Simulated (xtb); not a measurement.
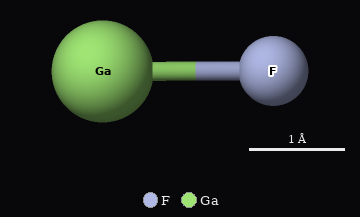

Figure 1. The structure as given in the input (ball-and-stick view, seen on its broad side). Sticks mark near contacts. Bond lengths as drawn: F–Ga 1.80 Å.

# Run report: GaF, geometry relaxation (part 1 of 2)

GaF, computed with GFN2-xTB (xtb 6.7.1 later snapshot).

The geometry comes from this level: GFN2-xTB.

**Input (mol.coord)**
```
$coord
      0.000000000000      0.000000000000      0.000000000000  f
      0.000000000000      0.000000000000      3.399900757120  ga
$end
```

**File .CHRG**
```
0
```

**File .UHF**
```
0
```

Launched with:
```bash
xtb mol.coord --ohess tight | tee run.log
```

**The program's output**
```
* xtb version 6.7.1
   ID    Z sym.   atoms
    1    9 f      1
    2   31 ga     2

           -------------------------------------------------
          |                Calculation Setup                |
           -------------------------------------------------

          program call               : xtb mol.coord --ohess tight
          coordinate file            : mol.coord
          omp threads                :                     1

           -------------------------------------------------
          |                 G F N 2 - x T B                 |
           -------------------------------------------------

      * Hamiltonian:
        H0-scaling (s, p, d)           1.850000    2.230000    2.230000
        zeta-weighting                 0.500000
      * Dispersion:
        s8                             2.700000
        a1                             0.520000
        a2                             5.000000
        s9                             5.000000
      * Repulsion:
        kExp                           1.500000    1.000000
        rExp                           1.000000
      * Coulomb:
        alpha                          2.000000
        third order                    shell-resolved
        anisotropic                    true
        a3                             3.000000
        a5                             4.000000
        cn-shift                       1.200000
        cn-exp                         4.000000
        max-rad                        5.000000

          ...................................................
          :                      SETUP                      :
          :.................................................:
          :  # basis functions                  14          :
          :  # atomic orbitals                  13          :
          :  # shells                            5          :
          :  # electrons                        10          :
          :  max. iterations                   250          :
          :  Hamiltonian                  GFN2-xTB          :
          :  restarted?                      false          :
          :  GBSA solvation                  false          :
          :  PC potential                    false          :
          :  electronic temp.          300.0000000     K    :
          :  accuracy                    1.0000000          :
          :  -> integral cutoff          0.2500000E+02      :
          :  -> integral neglect         0.1000000E-07      :
          :  -> SCF convergence          0.1000000E-05 Eh   :
          :  -> wf. convergence          0.1000000E-03 e    :
          :  Broyden damping             0.4000000          :
          :  net charge                          0          :
          :  unpaired electrons                  0          :
          ...................................................

 iter      E             dE          RMSdq      gap      omega  full diag
   1     -6.0389293 -0.603893E+01  0.208E+01    7.06       0.0  T
   2     -6.0396287 -0.699398E-03  0.136E+01    6.84       1.0  T
   3     -6.0398994 -0.270778E-03  0.116E+00    6.19       1.0  T
   4     -6.0401001 -0.200701E-03  0.123E+00    6.42       1.0  T
   5     -6.0400989  0.128183E-05  0.726E-01    6.37       1.0  T
   6     -6.0401152 -0.163895E-04  0.679E-02    6.42       1.0  T
   7     -6.0401154 -0.175556E-06  0.163E-02    6.43       4.3  T
   8     -6.0401154 -0.717553E-08  0.377E-03    6.43      18.7  T
   9     -6.0401154 -0.560660E-09  0.327E-05    6.43    2165.1  T
  10     -6.0401154 -0.479616E-13  0.155E-05    6.43    4567.6  T

   *** convergence criteria satisfied after 10 iterations ***

         #    Occupation            Energy/Eh            Energy/eV
      -------------------------------------------------------------
         1        2.0000           -0.7480117             -20.3544
         2        2.0000           -0.4889946             -13.3062
         3        2.0000           -0.4510060             -12.2725
         4        2.0000           -0.4510060             -12.2725
         5        2.0000           -0.4119154             -11.2088 (HOMO)
         6                         -0.1756785              -4.7805 (LUMO)
         7                         -0.1756785              -4.7805
         8                         -0.0929289              -2.5287
         9                         -0.0260276              -0.7082
        10                         -0.0260276              -0.7082
       ...                                ...                  ...
        13                          0.6558539              17.8467
      -------------------------------------------------------------
                  HL-Gap            0.2362369 Eh            6.4283 eV
             Fermi-level           -0.2937969 Eh           -7.9946 eV

 SCC (total)                   0 d,  0 h,  0 min,  0.002 sec
 SCC setup                      ...        0 min,  0.000 sec (  3.819%)
 Dispersion                     ...        0 min,  0.000 sec (  0.825%)
 classical contributions        ...        0 min,  0.000 sec (  0.214%)
 integral evaluation            ...        0 min,  0.000 sec ( 11.652%)
 iterations                     ...        0 min,  0.001 sec ( 65.738%)
 molecular gradient             ...        0 min,  0.000 sec ( 11.233%)
 printout                       ...        0 min,  0.000 sec (  5.888%)

         :::::::::::::::::::::::::::::::::::::::::::::::::::::
         ::                     SUMMARY                     ::
         :::::::::::::::::::::::::::::::::::::::::::::::::::::
         :: total energy              -6.038031202863 Eh    ::
         :: gradient norm              0.000013782935 Eh/a0 ::
         :: HOMO-LUMO gap              6.428333756160 eV    ::
         ::.................................................::
         :: SCC energy                -6.040115423057 Eh    ::
         :: -> isotropic ES            0.027729664696 Eh    ::
         :: -> anisotropic ES          0.003127882655 Eh    ::
         :: -> anisotropic XC         -0.000448057061 Eh    ::
         :: -> dispersion             -0.000376904876 Eh    ::
         :: repulsion energy           0.002084220195 Eh    ::
         :: add. restraining           0.000000000000 Eh    ::
         :: total charge              -0.000000000000 e     ::
         :::::::::::::::::::::::::::::::::::::::::::::::::::::

      -----------------------------------------------------------
     |                   =====================                   |
     |                        A N C O P T                        |
     |                   =====================                   |
     |               Approximate Normal Coordinate               |
     |                Rational Function Optimizer                |
      -----------------------------------------------------------

          ...................................................
          :                      SETUP                      :
          :.................................................:
          :   optimization level             tight          :
          :   max. optcycles                   200          :
          :   ANC micro-cycles                  20          :
          :   degrees of freedom                 1          :
          :.................................................:
          :   RF solver                   davidson          :
          :   write xtbopt.log                true          :
          :   linear (good luck)              true          :
          :   energy convergence         0.1000000E-05 Eh   :
          :   grad. convergence          0.8000000E-03 Eh/α :
          :   maximum RF displ.          1.0000000          :
          :   Hlow (freq-cutoff)         0.1000000E-01      :
          :   Hmax (freq-cutoff)         5.0000000          :
          :   S6 in model hess.         20.0000000          :
          ...................................................

generating ANC from exact Hessian ...
Using Lindh-Hessian (1995)
 Shifting diagonal of input Hessian by    0.0000000000000000
 Lowest  eigenvalues of input Hessian
    0.000000    0.000000    0.000000    0.000000    0.000000    0.800871
 Highest eigenvalues
    0.000000    0.000000    0.000000    0.000000    0.000000    0.800871

........................................................................
.............................. CYCLE    1 ..............................
........................................................................

 iter      E             dE          RMSdq      gap      omega  full diag
   1     -6.0401154 -0.604012E+01  0.787E-07    6.43       0.0  T
   2     -6.0401154  0.177636E-14  0.817E-07    6.43   86502.4  T
   3     -6.0401154 -0.177636E-14  0.937E-07    6.43   75461.9  T
     SCC iter.                  ...        0 min,  0.000 sec
     gradient                   ...        0 min,  0.000 sec
 * total energy  :    -6.0380312 Eh     change       -0.1776357E-13 Eh
   gradient norm :     0.0000137 Eh/α   predicted     0.0000000E+00 (-100.00%)
   displ. norm   :     0.0000257 α      lambda       -0.1000154E-08
   maximum displ.:     0.0000257 α      in ANC's #1, #1, #1, ...

   *** GEOMETRY OPTIMIZATION CONVERGED AFTER 1 ITERATIONS ***

------------------------------------------------------------------------
 total energy gain   :        -0.0000000 Eh       -0.0000 kcal/mol
 total RMSD          :         0.0000000 a0        0.0000 Å
 total power (kW/mol):        -0.0000000 (step)   -0.0000 (real)
------------------------------------------------------------------------

 ANCopt (total)                0 d,  0 h,  0 min,  0.001 sec
 optimizer setup                ...        0 min,  0.000 sec (  5.627%)
 model hessian                  ...        0 min,  0.000 sec (  0.704%)
 ANC generation                 ...        0 min,  0.000 sec (  4.167%)
 coordinate transformation      ...        0 min,  0.000 sec (  0.905%)
 single point calculation       ...        0 min,  0.001 sec ( 69.004%)
 optimization log               ...        0 min,  0.000 sec (  6.012%)
 hessian update                 ...        0 min,  0.000 sec (  0.083%)
 rational function              ...        0 min,  0.000 sec (  7.990%)

================
 final structure:
================
$coord
        0.00000000000000        0.00000000000000        0.00000000000000      f
        0.00000000000000        0.00000000000000        3.39990075712000      ga
$end

 Bond Distances (Angstroems)
 ---------------------------
F1-Ga2=1.7992        Ga2-F1=1.7992
 Ga F  Rav=1.7992 sigma=0.0000  Rmin=1.7992  Rmax=1.7992     1

 selected bond angles (degree)
 --------------------

 selected dihedral angles (degree)
 ---------------------------------

           -------------------------------------------------
          |                Final Singlepoint                |
           -------------------------------------------------
```

The xtb run behind this (2 atoms in its input) took 0.04 s (wall time) on one thread of Arm Neoverse N1. The host was shared with other jobs, which can slow a run.
